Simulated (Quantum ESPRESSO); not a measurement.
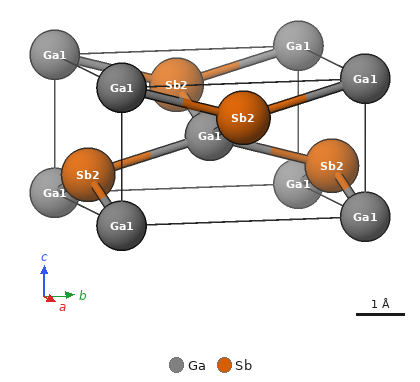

The input geometry (ball-and-stick view of the cell 2 times as large as that of the calculation, set on its symmetry axes, seen slightly off an axis; atoms are numbered from 1 in the order of the input). An atom can appear more than once, as a periodic image.

# GaSb: relaxation of cell and atoms

GaSb (2 atoms in the cell), computed with Kohn-Sham DFT of a periodic cell, LDA, PseudoDojo 0.4.1 SR LDA standard (Quantum ESPRESSO 7.5).

The run did not end well.

### Input file
```
&CONTROL
  calculation = 'vc-relax'
  prefix = 'pwscf'
  outdir = './tmp'
  pseudo_dir = './pseudo'
  tprnfor = .true.
  tstress = .true.
  disk_io = 'low'
  nstep = 40
  forc_conv_thr = 0.0004
  etot_conv_thr = 1d-05
/
&SYSTEM
  ibrav = 0
  nat = 2
  ntyp = 2
  ecutwfc = 84
  nbnd = 21
  occupations = 'smearing'
  smearing = 'gaussian'
  degauss = 0.00734986
/
&ELECTRONS
  conv_thr = 4d-10
  electron_maxstep = 120
  mixing_beta = 0.5
/
&IONS
  ion_dynamics = 'bfgs'
/
&CELL
  cell_dynamics = 'bfgs'
  press = 120
  press_conv_thr = 0.3
/
ATOMIC_SPECIES
Ga    69.7230 Ga.upf
Sb   121.7600 Sb.upf
CELL_PARAMETERS angstrom
  -2.6750000000    2.6750000000    1.4750000000
   2.6750000000   -2.6750000000    1.4750000000
   2.6750000000    2.6750000000   -1.4750000000
ATOMIC_POSITIONS crystal
Ga     0.0000000000    0.0000000000    0.0000000000
Sb     0.7500000000    0.2500000000    0.5000000000
K_POINTS automatic
23 23 23 0 0 0
```

Command:
```bash
OMP_NUM_THREADS=1 pw.x -in pw.in > pw.out
```

### Output
```
This program is part of the open-source Quantum ESPRESSO suite
     for quantum simulation of materials; please cite
         "P. Giannozzi et al., J. Phys.:Condens. Matter 21 395502 (2009);
         "P. Giannozzi et al., J. Phys.:Condens. Matter 29 465901 (2017);
         "P. Giannozzi et al., J. Chem. Phys. 152 154105 (2020);
          URL
     in publications or presentations arising from this work. More details at

     Message from routine setup:
     using ibrav=0 with symmetry is DISCOURAGED, use correct ibrav instead

     G-vector sticks info
     --------------------
     sticks:   dense  smooth     PW     G-vecs:    dense   smooth      PW
     Sum        1069    1069    335                29633    29633    5189

     Using Slab Decomposition

     bravais-lattice index     =            0
     lattice parameter (alat)  =       7.6731  a.u.
     unit-cell volume          =     284.9025 (a.u.)^3
     number of atoms/cell      =            2
     number of atomic types    =            2
     number of electrons       =        28.00
     number of Kohn-Sham states=           21
     kinetic-energy cutoff     =      84.0000  Ry
     charge density cutoff     =     336.0000  Ry
     scf convergence threshold =      4.0E-10
     mixing beta               =       0.5000
     number of iterations used =            8  plain     mixing
     energy convergence thresh.=      1.0E-05
     force convergence thresh. =      4.0E-04
     press convergence thresh. =      3.0E-01
     Exchange-correlation= SLA  PW   NOGX NOGC
                           (   1   4   0   0   0   0   0)
     nstep                     =           40

     celldm(1)=   7.673050  celldm(2)=   0.000000  celldm(3)=   0.000000
     celldm(4)=   0.000000  celldm(5)=   0.000000  celldm(6)=   0.000000

     crystal axes: (cart. coord. in units of alat)
               a(1) = (  -0.658802   0.658802   0.363264 )
               a(2) = (   0.658802  -0.658802   0.363264 )
               a(3) = (   0.658802   0.658802  -0.363264 )

     reciprocal axes: (cart. coord. in units 2 pi/alat)
               b(1) = ( -0.000000  0.758954  1.376408 )
               b(2) = (  0.758954 -0.000000  1.376408 )
               b(3) = (  0.758954  0.758954  0.000000 )

     PseudoPot. # 1 for Ga read from file:
     Ga.upf
     Pseudo is Norm-conserving + core correction, Zval = 13.0
     Generated using ONCVPSP code by D. R. Hamann
     Using radial grid of 1858 points,  6 beta functions with:
                l(1) =   0
                l(2) =   0
                l(3) =   1
                l(4) =   1
                l(5) =   2
                l(6) =   2

     PseudoPot. # 2 for Sb read from file:
     Sb.upf
     Pseudo is Norm-conserving + core correction, Zval = 15.0
     Generated using ONCVPSP code by D. R. Hamann
     Using radial grid of 1416 points,  6 beta functions with:
                l(1) =   0
                l(2) =   0
                l(3) =   1
                l(4) =   1
                l(5) =   2
                l(6) =   2

     atomic species   valence    mass     pseudopotential
     Ga               13.00    69.72300     Ga( 1.00)
     Sb               15.00   121.76000     Sb( 1.00)

      8 Sym. Ops. (no inversion) found

   Cartesian axes

     site n.     atom                  positions (alat units)
         1        Ga     tau(   1) = (   0.0000000   0.0000000   0.0000000  )
         2        Sb     tau(   2) = (   0.0000000   0.6588016   0.1816322  )

     number of k points=   936  Gaussian smearing, width (Ry)=  0.0073

     Number of k-points >= 100: set verbosity='high' to print them.

     Dense  grid:    29633 G-vectors     FFT dimensions: (  45,  45,  45)

     Initial potential from superposition of free atoms

     starting charge      27.9975, renormalised to      28.0000
     Starting wfcs are   18 randomized atomic wfcs +    3 random wfcs

     Self-consistent Calculation

     iteration #  1     ecut=    84.00 Ry     beta= 0.50
     Davidson diagonalization with overlap
     ethr =  1.00E-02,  avg # of iterations =  3.9

     Threshold (ethr) on eigenvalues was too large:
     Diagonalizing with lowered threshold

     Davidson diagonalization with overlap
     ethr =  3.70E-05,  avg # of iterations =  6.0

     total energy              =    -334.20054458 Ry
     estimated scf accuracy    <       0.01081746 Ry

     iteration #  2     ecut=    84.00 Ry     beta= 0.50
     Davidson diagonalization with overlap
     ethr =  3.86E-05,  avg # of iterations =  2.0

     total energy              =    -334.20135083 Ry
     estimated scf accuracy    <       0.00135685 Ry

     iteration #  3     ecut=    84.00 Ry     beta= 0.50
     Davidson diagonalization with overlap
     ethr =  4.85E-06,  avg # of iterations =  2.4

     total energy              =    -334.20143181 Ry
     estimated scf accuracy    <       0.00013339 Ry

     iteration #  4     ecut=    84.00 Ry     beta= 0.50
     Davidson diagonalization with overlap
     ethr =  4.76E-07,  avg # of iterations =  2.4

     total energy              =    -334.20143923 Ry
     estimated scf accuracy    <       0.00000690 Ry

     iteration #  5     ecut=    84.00 Ry     beta= 0.50
     Davidson diagonalization with overlap
     ethr =  2.47E-08,  avg # of iterations =  4.0

     total energy              =    -334.20144117 Ry
     estimated scf accuracy    <       0.00000013 Ry

     iteration #  6     ecut=    84.00 Ry     beta= 0.50
     Davidson diagonalization with overlap
     ethr =  4.78E-10,  avg # of iterations =  2.5

     total energy              =    -334.20144121 Ry
     estimated scf accuracy    <          7.1E-09 Ry

     iteration #  7     ecut=    84.00 Ry     beta= 0.50
     Davidson diagonalization with overlap
     ethr =  2.53E-11,  avg # of iterations =  2.4

     total energy              =    -334.20144121 Ry
     estimated scf accuracy    <          4.6E-10 Ry

     iteration #  8     ecut=    84.00 Ry     beta= 0.50
     Davidson diagonalization with overlap
     ethr =  1.63E-12,  avg # of iterations =  2.8

     End of self-consistent calculation

     Number of k-points >= 100: set verbosity='high' to print the bands.

     the Fermi energy is    12.5160 ev

!    total energy              =    -334.20144121 Ry
     estimated scf accuracy    <          4.3E-11 Ry
     smearing contrib. (-TS)   =      -0.00025816 Ry
     internal energy E=F+TS    =    -334.20118305 Ry

     The total energy is F=E-TS. E is the sum of the following terms:
     one-electron contribution =    -110.98074841 Ry
     hartree contribution      =      77.94745570 Ry
     xc contribution           =     -86.04211708 Ry
     ewald contribution        =    -215.12577326 Ry

     convergence has been achieved in   8 iterations

     Forces acting on atoms (cartesian axes, Ry/au):

     atom    1 type  1   force =     0.00000000    0.00000000    0.00000000
     atom    2 type  2   force =     0.00000000    0.00000000    0.00000000

     Total force =     0.000000     Total SCF correction =     0.000000

     Computing stress (Cartesian axis) and pressure

          total   stress  (Ry/bohr**3)                   (kbar)     P=       39.25
   0.00021523   0.00000000   0.00000000           31.66        0.00        0.00
   0.00000000   0.00021523   0.00000000            0.00       31.66        0.00
   0.00000000   0.00000000   0.00037007            0.00        0.00       54.44

     BFGS Geometry Optimization
     Energy error            =      6.9E-03 Ry
     Gradient error          =      0.0E+00 Ry/Bohr
     Cell gradient error     =      8.8E+01 kbar

     number of scf cycles    =   1
     number of bfgs steps    =   0

     enthalpy           new  =    -333.9690339079 Ry

     new trust radius        =       0.0506806929 bohr
     new conv_thr            =       0.0000000004 Ry

     new unit-cell volume =    273.33253 a.u.^3 (    40.50370 Ang^3 )
     density =      7.85027 g/cm^3

CELL_PARAMETERS (angstrom)
  -2.634840505   2.634840505   1.458565942
   2.634840505  -2.634840505   1.458565942
   2.634840505   2.634840505  -1.458565942

ATOMIC_POSITIONS (crystal)
Ga               0.0000000000        0.0000000000        0.0000000000
Sb               0.7500000000        0.2500000000        0.5000000000

     NEW-OLD atomic charge density approx. for the potential
     New effective cutoffs (rho, wfc):  345.66   86.58

     Self-consistent Calculation

     iteration #  1     ecut=    84.00 Ry     beta= 0.50
     Davidson diagonalization with overlap
     ethr =  1.00E-06,  avg # of iterations =  6.9

     Threshold (ethr) on eigenvalues was too large:
     Diagonalizing with lowered threshold

     Davidson diagonalization with overlap
     ethr =  6.24E-08,  avg # of iterations =  2.9

     total energy              =    -334.19702477 Ry
     estimated scf accuracy    <       0.00001858 Ry

     iteration #  2     ecut=    84.00 Ry     beta= 0.50
     Davidson diagonalization with overlap
     ethr =  6.64E-08,  avg # of iterations =  1.6

     total energy              =    -334.19702660 Ry
     estimated scf accuracy    <       0.00000195 Ry

     iteration #  3     ecut=    84.00 Ry     beta= 0.50
     Davidson diagonalization with overlap
     ethr =  6.98E-09,  avg # of iterations =  2.0

     total energy              =    -334.19702684 Ry
     estimated scf accuracy    <       0.00000029 Ry

     iteration #  4     ecut=    84.00 Ry     beta= 0.50
     Davidson diagonalization with overlap
     ethr =  1.03E-09,  avg # of iterations =  2.0

     total energy              =    -334.19702686 Ry
     estimated scf accuracy    <       0.00000003 Ry

     iteration #  5     ecut=    84.00 Ry     beta= 0.50
     Davidson diagonalization with overlap
     ethr =  9.33E-11,  avg # of iterations =  2.7

     total energy              =    -334.19702687 Ry
     estimated scf accuracy    <          4.9E-10 Ry

     iteration #  6     ecut=    84.00 Ry     beta= 0.50
     Davidson diagonalization with overlap
     ethr =  1.75E-12,  avg # of iterations =  3.5

     End of self-consistent calculation

     Number of k-points >= 100: set verbosity='high' to print the bands.

     the Fermi energy is    13.2590 ev

!    total energy              =    -334.19702687 Ry
     estimated scf accuracy    <          2.2E-11 Ry
     smearing contrib. (-TS)   =      -0.00026953 Ry
     internal energy E=F+TS    =    -334.19675733 Ry

     The total energy is F=E-TS. E is the sum of the following terms:
     one-electron contribution =    -106.28215322 Ry
     hartree contribution      =      76.29681786 Ry
     xc contribution           =     -86.09571450 Ry
     ewald contribution        =    -218.11570747 Ry

     convergence has been achieved in   6 iterations

     Forces acting on atoms (cartesian axes, Ry/au):

     atom    1 type  1   force =     0.00000000    0.00000000    0.00000000
     atom    2 type  2   force =     0.00000000    0.00000000    0.00000000

     Total force =     0.000000     Total SCF correction =     0.000000

     Computing stress (Cartesian axis) and pressure

          total   stress  (Ry/bohr**3)                   (kbar)     P=       77.08
   0.00047715  -0.00000000  -0.00000000           70.19       -0.00       -0.00
   0.00000000   0.00047715  -0.00000000            0.00       70.19       -0.00
  -0.00000000  -0.00000000   0.00061768           -0.00       -0.00       90.86

     Energy error            =      5.0E-03 Ry
     Gradient error          =      0.0E+00 Ry/Bohr
     Cell gradient error     =      5.0E+01 kbar

     number of scf cycles    =   2
     number of bfgs steps    =   1

     enthalpy           old  =    -333.9690339079 Ry
     enthalpy           new  =    -333.9740576530 Ry

     CASE: enthalpy          _new < enthalpy          _old

     new trust radius        =       0.0586329628 bohr
     new conv_thr            =            4.0E-12 Ry

     new unit-cell volume =    261.00403 a.u.^3 (    38.67681 Ang^3 )
     density =      8.22108 g/cm^3

CELL_PARAMETERS (angstrom)
  -2.588118603   2.588118603   1.443518213
   2.588118603  -2.588118603   1.443518213
   2.588118603   2.588118603  -1.443518213

ATOMIC_POSITIONS (crystal)
Ga               0.0000000000        0.0000000000        0.0000000000
Sb               0.7500000000        0.2500000000        0.5000000000

     NEW-OLD atomic charge density approx. for the potential
     New effective cutoffs (rho, wfc):  358.23   89.73

     Self-consistent Calculation

     iteration #  1     ecut=    84.00 Ry     beta= 0.50
     Davidson diagonalization with overlap
     c_bands:  2 eigenvalues not converged
     c_bands:  1 eigenvalues not converged
     c_bands:  1 eigenvalues not converged
     ethr =  1.00E-06,  avg # of iterations =  7.7

     Threshold (ethr) on eigenvalues was too large:
     Diagonalizing with lowered threshold

     Davidson diagonalization with overlap
```

### Outcome

- outcome: stopped at the time limit
- space group (tolerance 0.01 Å): I-4m2 (119)
- hardware: 1 thread of Arm Neoverse V1, 24 GiB of memory available, shared host
- wall time: 42 min
- peak memory: 1.2 GiB

The run was cut off by its time limit, so the output is incomplete. Notes on the run: eigenvalues not converged.
